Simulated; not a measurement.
C9H12F3Os (charge −1)

```xyz
25

C     1.0771   -0.0118   -1.9178
C     2.0254    0.8619   -2.3246
C    -1.1530   -0.1667    1.7437
C     0.7900    1.4973    0.7221
C     0.3911    2.7729    0.8762
C     0.6034   -1.8550    0.4668
C     1.4974   -2.2878    1.3739
C    -1.7800    0.0588   -0.9340
C    -2.7306   -0.8519   -1.2138
F    -0.4007   -0.2226    2.9092
F    -2.0077   -1.2527    1.8753
F    -1.9924    0.9164    1.9681
Os   -0.0101   -0.0840   -0.1044
H     0.8431   -0.7931   -2.6708
H     2.3489    1.6949   -1.6866
H     2.5179    0.7982   -3.3070
H     1.8150    1.1857    1.0058
H    -0.6245    3.0921    0.6286
H     1.0789    3.5326    1.2611
H     0.1170   -2.5694   -0.2272
H     1.9725   -1.6068    2.0843
H     1.7704   -3.3466    1.4303
H    -1.8724    1.0994   -1.3003
H    -2.6734   -1.8778   -0.8406
H    -3.6033   -0.5841   -1.8184
```

Geometry: r2SCAN-D4/def2-SVPD; core potentials replace the inner electrons of Os.

Level of theory: isolated molecule in a Gaussian basis; Kohn-Sham density functional theory, functional PBE0.

Predict the electron density and electron localisation function between the atoms.

C–C (1.35 Å): ρ is about 2.2 e/Å³ halfway; the ELF peaks at about 0.90 between the atoms (a covalent bond).
C–F (1.39 Å): the density is about 2.1 e/Å³ at the midpoint, with its minimum of 1.6 e/Å³ about 0.5 Å from C; the ELF peaks at about 0.85 between the atoms: a polar covalent bond.
C–Os (1.96 Å): ρ is about 1.2 e/Å³ halfway; the ELF peaks at about 0.90 in the valence shell of C, 0.7 Å from its nucleus, and is about 0.50 at the midpoint.
C–H (1.11 Å): ρ is about 1.8 e/Å³ halfway; the ELF climbs to about 1 towards the hydrogen, as it does in any bond to H: an ordinary covalent bond to hydrogen.

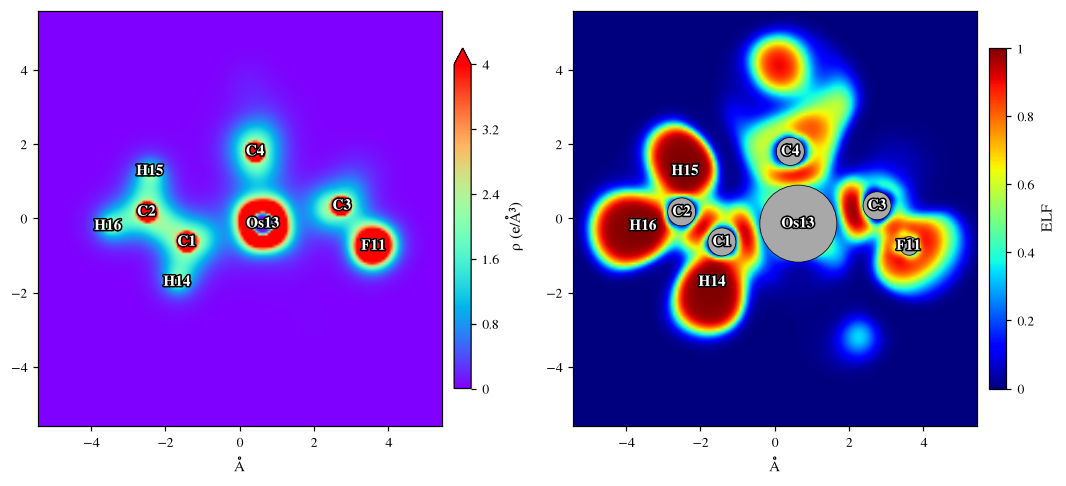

Computed electron density and electron localisation function on the plane of atoms C1, C2 and H15, in this order. Grey discs cover the atomic cores in the ELF map. 

The run behind this (25 atoms in its input) took 9.6 s on 8 threads of Intel Xeon 6975P-C (Granite Rapids). The command was `dft run input.yaml --threads 8 --pin off --max-ram 27840MiB --events-out events.jsonl --progress --plain --runs-dir runs`. The host was shared, so the time is rough. The program was a development build.
